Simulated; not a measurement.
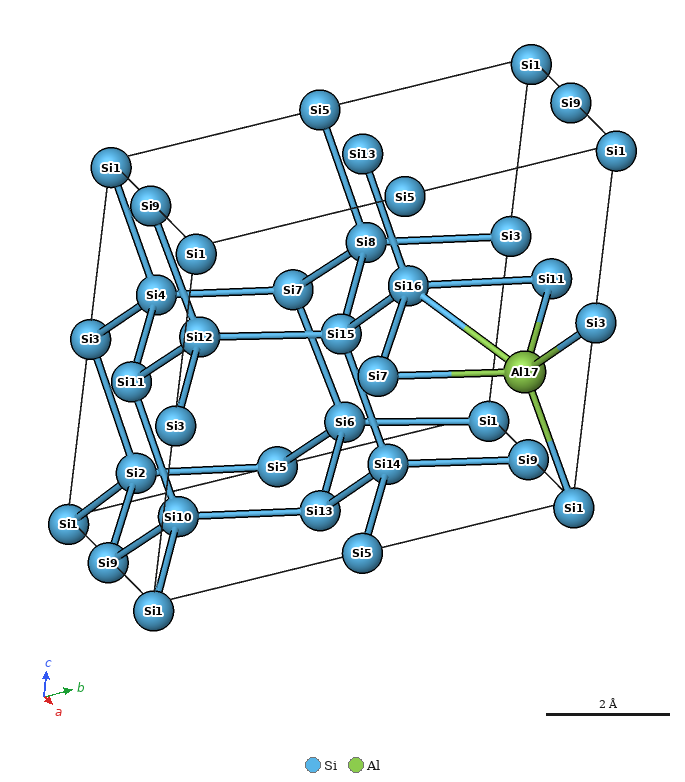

Fig. 1: The starting structure (ball-and-stick view of the cell of the calculation, seen slightly off an axis; atoms are numbered from 1 in the order of the input). An atom can appear more than once, as a periodic image. Near neighbours in the periodic cell (some may lie outside the picture): Si has 1 Al at 2.43 to 2.74 Å and 4 Si at 2.27 to 2.39 Å; Si has 4 Si at 2.27 to 2.35 Å; Al has 10 Si at 2.43 to 2.74 Å.

## AlSi16: molecular dynamics (part 1 of 3)

AlSi16 (defect cell, 17 atoms in the cell), computed with DFT PBE, scalar-relativistic, plane waves, PAW, PAW set soft_1, spin-polarised.

It belongs to a series of runs on one base structure; here: dynamics from the start. Figures and captions count atoms from 1; the log counts them from 0 in places.

Input
```yaml
accuracy: low
crystal:
  lattice:
    - [0.0, 5.43, 5.43]
    - [5.43, 0.0, 5.43]
    - [5.43, 5.43, 0.0]
  atoms:
    - { symbol: Si, position: [0.01487084, 0.00060687, -0.01679988] }
    - { symbol: Si, position: [0.13631119, 0.12303127, 0.1204432] }
    - { symbol: Si, position: [0.0148504, 0.0006175, 0.50154636] }
    - { symbol: Si, position: [0.13750364, 0.12029606, 0.62120472] }
    - { symbol: Si, position: [0.00496689, 0.49778855, -0.00127391] }
    - { symbol: Si, position: [0.13626989, 0.61948806, 0.12047738] }
    - { symbol: Si, position: [0.01478087, 0.48227106, 0.50158065] }
    - { symbol: Si, position: [0.13626162, 0.61950157, 0.62397445] }
    - { symbol: Si, position: [0.51108234, -0.00715232, -0.00187069] }
    - { symbol: Si, position: [0.63425738, 0.12250807, 0.12007695] }
    - { symbol: Si, position: [0.4994633, -0.00032319, 0.50052727] }
    - { symbol: Si, position: [0.63424334, 0.1225188, 0.62334968] }
    - { symbol: Si, position: [0.51103126, 0.4972836, -0.0018595] }
    - { symbol: Si, position: [0.63370716, 0.62156997, 0.1224597] }
    - { symbol: Si, position: [0.51101735, 0.49728699, 0.49374075] }
    - { symbol: Si, position: [0.63418315, 0.61924816, 0.62337519] }
    - { symbol: Al, position: [-0.11227723, 0.87021187, 0.37113996] }
magnetization:
  spin_polarized: true
basis:
  ecutwfc: 420.0
kpoints:
  mp_grid: { grid: [2, 2, 2] }
hamiltonian:
  xc: pbe
  pseudopotentials: { kind: paw, paw: { folder: soft_1 } }
scf:
  occupations: { method: fermi_dirac, width: 0.05 }
  lower_state_search: "off"
md:
  timestep: 2
  n_steps: 150
  ensemble: nve
  temperature: 1200.0
  initial_velocities: maxwell_boltzmann
  seed: 476458
```

Launch command:
```bash
dft run input.yaml --threads 1 --pin off --max-ram 3072MiB --backend cpu --events-out ev --progress --plain --runs-dir out
```

What the program printed
```
Warning: md: disabling space-group detection — thermal motion breaks the input geometry's symmetry, so no spatial operation reduces the k-mesh or symmetrises the density; time reversal is kept, so that k and −k are solved as one point where they differ and the mesh holds both, and exact exchange and, on two spinor components, a DFT+U term hold to it where the run has them: on two components no moment then forms, and a state that bears one, which a typed moment (crystal.atoms[].spin; refused beside efield: under a hybrid functional) reaches, can lie lower, under hf by electronvolts; crystal.symmetry.detect: false (a key that needs symmetry detection or time reversal refuses this as the deck is read) with time_reversal: false beside it drops time reversal too
Engine: dft, aarch64-unknown-linux-gnu
Pseudopotentials: kind: paw
Pseudopotential: Si, paw, valence charge 4, recommended cutoff 420 eV (normal), [file]
Pseudopotential: Al, paw, valence charge 3, recommended cutoff 420 eV (normal), [file]
Functional definition: PBE
  parameter kappa = 0.804
  parameter beta = 0.06672455060314922
  exchange = pbe_x(kappa = kappa, mu = beta*pi^2/3)
  correlation = pbe_c(beta = beta)
Crystal: 17 atoms, lattice volume = 320.206 Å³
Basis set: ecut = 420 eV, 6231 PW (Γ), exchange–correlation on 108×108×108 points (8 copies of the dense FFT grid, shifted against one another)
Bands: 51, of which v1, the nominal top of the filled ones, is band 34 counted from 1 (33 counted from 0)
Symmetry: 1 space group operations
k-points: 8
Non-local potential: Si, projectors of the file, l = 0: 2, l = 1: 2, l = 2: 1
Non-local potential: Al, projectors of the file, l = 0: 2, l = 1: 2, l = 2: 1
PAW form: soft (Blöchl's): semilocal exchange-correlation on the pseudo side does not see the compensation charge
PAW one-centre angular grid: Si, 110 points (default); XC on 64 Gauss nodes
PAW one-centre angular grid: Al, 110 points (default); XC on 64 Gauss nodes
Initial density: superposition of atomic densities (chi_scale 0.1, normalization cell, long waves kept (reshape's long-wave potential 0.02 eV rms))
Initial wavefunctions: pseudopotential atomic-orbital guess
Functional: x = pbe(κ = 0.804, μ = 0.2195149727645171), c = pbe(β = 0.06672455060314922)
SCF iter   1: F=—  HF=-10708.433187 eV  |F-HF|=—  |Δ(HF+E_count)|=         —  Δρ=2.29e-2 (↑2.29e-2 ↓2.29e-2)  dr2=7.13e0  dr2_m=0.00e0  M=0.000 μB ∫|m|=0.000 μB  β_m=0.30  ethr=3.10e-3  ⟨swp⟩=10.2  Hψ=2493  notcnv=0  defer=3
preconditioner: auto → Resta (q_TF=auto, 2.102 Å⁻¹)  ε∞=5.4  [insulator: Δε(μ)=0.278 eV  Ē_g=8.129 eV  σ=0.050 eV  W_gap=0.80  n_scr=58 (ndim 8)  ℏωp=17.0 eV  f_vac=0.000  D(μ)=4.81/eV (n_scr^D=26)  ε∞_Penn≈5.4]
spin=Collinear: Resta preconditioning applied to the charge; magnetization (m = ρ↑ − ρ↓) channel mixes plain (no charge-response kernel on spin).
SCF iter   2: F=—  HF=-10707.592183 eV  |F-HF|=—  |Δ(HF+E_count)|=   8.41e-1  Δρ=1.71e-2 (↑1.71e-2 ↓1.71e-2)  dr2=3.89e0  dr2_m=0.00e0  M=0.000 μB ∫|m|=0.000 μB  β_m=0.65  ethr=3.10e-3  ⟨swp⟩=1.0  Hψ=472  notcnv=0  defer=8
SCF iter   3: F=—  HF=-10699.725274 eV  |F-HF|=—  |Δ(HF+E_count)|=    7.87e0  Δρ=1.50e-2 (↑1.36e-2 ↓1.50e-2)  dr2=2.19e-1  dr2_m=5.55e-1  M=8.134 μB ∫|m|=8.134 μB  ethr=3.10e-3  ⟨swp⟩=2.9  Hψ=728  notcnv=0  defer=8
Mixer restart at iter 3: flushing history
SCF iter   4: F=—  HF=-10705.737118 eV  |F-HF|=—  |Δ(HF+E_count)|=         —  Δρ=1.19e-2 (↑1.13e-2 ↓1.19e-2)  dr2=8.50e-2  dr2_m=3.87e-1  M=1.570 μB ∫|m|=1.585 μB  β_m=0.65  ethr=3.27e-4  ⟨swp⟩=4.9  Hψ=1946  notcnv=0  defer=93
SCF iter   5: F=—  HF=-10706.406541 eV  |F-HF|=—  |Δ(HF+E_count)|=   6.69e-1  Δρ=5.85e-3 (↑5.56e-3 ↓5.85e-3)  dr2=2.41e-2  dr2_m=9.29e-2  M=0.556 μB ∫|m|=0.648 μB  β_m=0.82  ethr=1.27e-4  ⟨swp⟩=3.1  Hψ=1539  notcnv=0  defer=98
SCF iter   6: F=—  HF=-10706.637405 eV  |F-HF|=—  |Δ(HF+E_count)|=   2.31e-1  Δρ=6.68e-4 (↑6.68e-4 ↓5.95e-4)  dr2=7.44e-3  dr2_m=6.39e-4  M=0.118 μB ∫|m|=0.185 μB  β_m=0.80  ethr=3.59e-5  ⟨swp⟩=2.9  Hψ=1530  notcnv=0  defer=98
Mixer restart at iter 6: flushing history
SCF iter   7: F=—  HF=-10706.642123 eV  |F-HF|=—  |Δ(HF+E_count)|=         —  Δρ=1.27e-4 (↑1.27e-4 ↓1.27e-4)  dr2=3.33e-4  dr2_m=0.00e0  M=0.000 μB ∫|m|=0.000 μB  β_m=0.80  ethr=1.11e-5  ⟨swp⟩=5.9  Hψ=1160  notcnv=0  defer=45
SCF iter   8: F=—  HF=-10706.642359 eV  |F-HF|=—  |Δ(HF+E_count)|=   2.36e-4  Δρ=6.06e-5 (↑6.06e-5 ↓6.06e-5)  dr2=7.94e-5  dr2_m=0.00e0  M=0.000 μB ∫|m|=0.000 μB  β_m=0.90  ethr=4.97e-7  ⟨swp⟩=2.6  Hψ=690  notcnv=0  defer=45
SCF iter   9: F=—  HF=-10706.642440 eV  |F-HF|=—  |Δ(HF+E_count)|=   8.11e-5  Δρ=1.50e-5 (↑1.50e-5 ↓1.50e-5)  dr2=6.16e-6  dr2_m=0.00e0  M=0.000 μB ∫|m|=0.000 μB  β_m=0.90  ethr=1.18e-7  ⟨swp⟩=2.0  Hψ=612  notcnv=0  defer=45
SCF iter  10: F=-10706.642444 eV  HF=-10706.642444 eV  |F-HF|=8.36e-8  |Δ(HF+E_count)|=   4.09e-6  Δρ=2.14e-6 (↑2.14e-6 ↓2.14e-6)  dr2=7.28e-8  dr2_m=0.00e0  M=0.000 μB ∫|m|=0.000 μB  ethr=1.49e-10  ⟨swp⟩=3.0  Hψ=1582  notcnv=0
SCF 1 converged in 10 iterations: F = -10706.642444 eV  dr2 = 7.28e-8
  greatest PAW one-centre occupation: 0.636 electrons in one spin orbital (limit 2), on the Si atom at site 3 (counted from 0), in its partial waves of l = 0
md step     0: t =     0.00 fs  T =  1200.0 K  F+E_penalty+E_count = -10706.64244386 eV  E_kin = 2.481792 eV  conserved = -10704.16065188 eV  (10 SCF iters)
Initial density: handed on by an earlier stage of this run
Initial wavefunctions: those handed on with the density
iter 1 solved again at ethr=1.46e-5 eV; its pass at ethr=3.10e-3 eV (dr2=9.76e-3 eV) is discarded
SCF iter   1: F=—  HF=-10706.602793 eV  |F-HF|=—  |Δ(HF+E_count)|=         —  Δρ=8.92e-4 (↑8.92e-4 ↓8.92e-4)  dr2=1.30e-2  dr2_m=0.00e0  M=0.000 μB ∫|m|=0.000 μB  β_m=0.30  ethr=1.46e-5  ⟨swp⟩=5.4  Hψ=2224  notcnv=0  defer=1
eigensolver tolerance schedule calibrated: the retry pair's looser diagonalisation under-reported the residual by θ = 0.25 (0.11/decade); ethr = c·dr2/N_el runs at the constant in force after the calibration composes with the one it found (an armed cap, an earlier calibration), c = 8.6e-2
preconditioner: auto → Kerker (q_TF=auto, 2.102 Å⁻¹)  [metal: Δε(μ)=0.037 eV  Ē_g=8.000 eV  σ=0.050 eV  W_gap=0.18  n_scr=58 (ndim 8)  ℏωp=17.0 eV  f_vac=0.000  D(μ)=3.06/eV (n_scr^D=14)]
spin=Collinear: Kerker preconditioning applied to the charge; magnetization (m = ρ↑ − ρ↓) channel mixes plain (no charge-response kernel on spin).
SCF iter   2: F=—  HF=-10706.601260 eV  |F-HF|=—  |Δ(HF+E_count)|=   1.53e-3  Δρ=6.64e-4 (↑6.64e-4 ↓6.64e-4)  dr2=7.11e-3  dr2_m=0.00e0  M=0.000 μB ∫|m|=0.000 μB  β_m=0.65  ethr=1.46e-5  ⟨swp⟩=1.2  Hψ=410  notcnv=0
SCF iter   3: F=—  HF=-10706.599632 eV  |F-HF|=—  |Δ(HF+E_count)|=   1.63e-3  Δρ=5.30e-5 (↑5.30e-5 ↓5.30e-5)  dr2=4.78e-5  dr2_m=0.00e0  M=0.000 μB ∫|m|=0.000 μB  β_m=0.82  ethr=9.10e-6  ⟨swp⟩=2.9  Hψ=606  notcnv=0
SCF iter   4: F=—  HF=-10706.599592 eV  |F-HF|=—  |Δ(HF+E_count)|=   4.03e-5  Δρ=1.83e-5 (↑1.83e-5 ↓1.83e-5)  dr2=7.41e-6  dr2_m=0.00e0  M=0.000 μB ∫|m|=0.000 μB  β_m=0.91  ethr=6.12e-8  ⟨swp⟩=2.0  Hψ=668  notcnv=0
SCF iter   5: F=—  HF=-10706.599592 eV  |F-HF|=—  |Δ(HF+E_count)|=   7.73e-7  Δρ=4.36e-6 (↑4.36e-6 ↓4.36e-6)  dr2=5.97e-7  dr2_m=0.00e0  M=0.000 μB ∫|m|=0.000 μB  β_m=0.96  ethr=9.48e-9  ⟨swp⟩=2.2  Hψ=673  notcnv=0
SCF iter   6: F=-10706.599593 eV  HF=-10706.599593 eV  |F-HF|=2.36e-9  |Δ(HF+E_count)|=   1.76e-7  Δρ=8.27e-7 (↑8.27e-7 ↓8.27e-7)  dr2=1.96e-8  dr2_m=0.00e0  M=0.000 μB ∫|m|=0.000 μB  ethr=1.28e-10  ⟨swp⟩=4.2  Hψ=1237  notcnv=0
SCF 2 converged in 6 iterations: F = -10706.599593 eV  dr2 = 1.96e-8
  greatest PAW one-centre occupation: 0.637 electrons in one spin orbital (limit 2), on the Si atom at site 3 (counted from 0), in its partial waves of l = 0
md step     1: t =     2.00 fs  T =  1179.4 K  F+E_penalty+E_count = -10706.59959260 eV  E_kin = 2.439261 eV  conserved = -10704.16033172 eV  (6 SCF iters)
[... from here on the SCF iterations and repeated set-up lines of each step are left out, up to the last step ...]
md step     2: t =     4.00 fs  T =  1119.7 K  F+E_penalty+E_count = -10706.47523031 eV  E_kin = 2.315810 eV  conserved = -10704.15941986 eV  (6 SCF iters)
md step     3: t =     6.00 fs  T =  1027.8 K  F+E_penalty+E_count = -10706.28360629 eV  E_kin = 2.125582 eV  conserved = -10704.15802418 eV  (6 SCF iters)
md step     4: t =     8.00 fs  T =   914.0 K  F+E_penalty+E_count = -10706.04658206 eV  E_kin = 1.890269 eV  conserved = -10704.15631348 eV  (6 SCF iters)
md step     5: t =    10.00 fs  T =   791.3 K  F+E_penalty+E_count = -10705.79095093 eV  E_kin = 1.636438 eV  conserved = -10704.15451300 eV  (6 SCF iters)
md step     6: t =    12.00 fs  T =   673.1 K  F+E_penalty+E_count = -10705.54490756 eV  E_kin = 1.392033 eV  conserved = -10704.15287466 eV  (5 SCF iters)
md step     7: t =    14.00 fs  T =   571.7 K  F+E_penalty+E_count = -10705.33407708 eV  E_kin = 1.182441 eV  conserved = -10704.15163561 eV  (5 SCF iters)
md step     8: t =    16.00 fs  T =   496.5 K  F+E_penalty+E_count = -10705.17779558 eV  E_kin = 1.026826 eV  conserved = -10704.15096945 eV  (5 SCF iters)
md step     9: t =    18.00 fs  T =   452.3 K  F+E_penalty+E_count = -10705.08643721 eV  E_kin = 0.935501 eV  conserved = -10704.15093603 eV  (6 SCF iters)
md step    10: t =    20.00 fs  T =   439.5 K  F+E_penalty+E_count = -10705.06049355 eV  E_kin = 0.909032 eV  conserved = -10704.15146111 eV  (6 SCF iters)
md step    11: t =    22.00 fs  T =   454.2 K  F+E_penalty+E_count = -10705.09169372 eV  E_kin = 0.939327 eV  conserved = -10704.15236654 eV  (6 SCF iters)
md step    12: t =    24.00 fs  T =   489.5 K  F+E_penalty+E_count = -10705.16570284 eV  E_kin = 1.012266 eV  conserved = -10704.15343681 eV  (6 SCF iters)
md step    13: t =    26.00 fs  T =   537.2 K  F+E_penalty+E_count = -10705.26541073 eV  E_kin = 1.110927 eV  conserved = -10704.15448418 eV  (6 SCF iters)
md step    14: t =    28.00 fs  T =   589.2 K  F+E_penalty+E_count = -10705.37387143 eV  E_kin = 1.218489 eV  conserved = -10704.15538287 eV  (6 SCF iters)
md step    15: t =    30.00 fs  T =   638.4 K  F+E_penalty+E_count = -10705.47635798 eV  E_kin = 1.320289 eV  conserved = -10704.15606917 eV  (6 SCF iters)
md step    16: t =    32.00 fs  T =   679.3 K  F+E_penalty+E_count = -10705.56146905 eV  E_kin = 1.404945 eV  conserved = -10704.15652374 eV  (6 SCF iters)
md step    17: t =    34.00 fs  T =   708.2 K  F+E_penalty+E_count = -10705.62150095 eV  E_kin = 1.464740 eV  conserved = -10704.15676048 eV  (6 SCF iters)
md step    18: t =    36.00 fs  T =   723.1 K  F+E_penalty+E_count = -10705.65227902 eV  E_kin = 1.495460 eV  conserved = -10704.15681872 eV  (6 SCF iters)
md step    19: t =    38.00 fs  T =   723.3 K  F+E_penalty+E_count = -10705.65260869 eV  E_kin = 1.495861 eV  conserved = -10704.15674763 eV  (6 SCF iters)
md step    20: t =    40.00 fs  T =   709.3 K  F+E_penalty+E_count = -10705.62357901 eV  E_kin = 1.466994 eV  conserved = -10704.15658536 eV  (6 SCF iters)
md step    21: t =    42.00 fs  T =   682.6 K  F+E_penalty+E_count = -10705.56802046 eV  E_kin = 1.411688 eV  conserved = -10704.15633227 eV  (6 SCF iters)
md step    22: t =    44.00 fs  T =   645.3 K  F+E_penalty+E_count = -10705.49042816 eV  E_kin = 1.334481 eV  conserved = -10704.15594692 eV  (6 SCF iters)
md step    23: t =    46.00 fs  T =   600.5 K  F+E_penalty+E_count = -10705.39729947 eV  E_kin = 1.241872 eV  conserved = -10704.15542729 eV  (6 SCF iters)
md step    24: t =    48.00 fs  T =   552.2 K  F+E_penalty+E_count = -10705.29694810 eV  E_kin = 1.142067 eV  conserved = -10704.15488130 eV  (6 SCF iters)
md step    25: t =    50.00 fs  T =   504.7 K  F+E_penalty+E_count = -10705.19818725 eV  E_kin = 1.043781 eV  conserved = -10704.15440632 eV  (6 SCF iters)
```

Run time: the PBE dynamics run behind this (17 atoms in its input) took 14 min of wall time on one thread of Arm Neoverse V2, with a peak memory of 0.62 GiB. The host was shared, and the program was a development build.
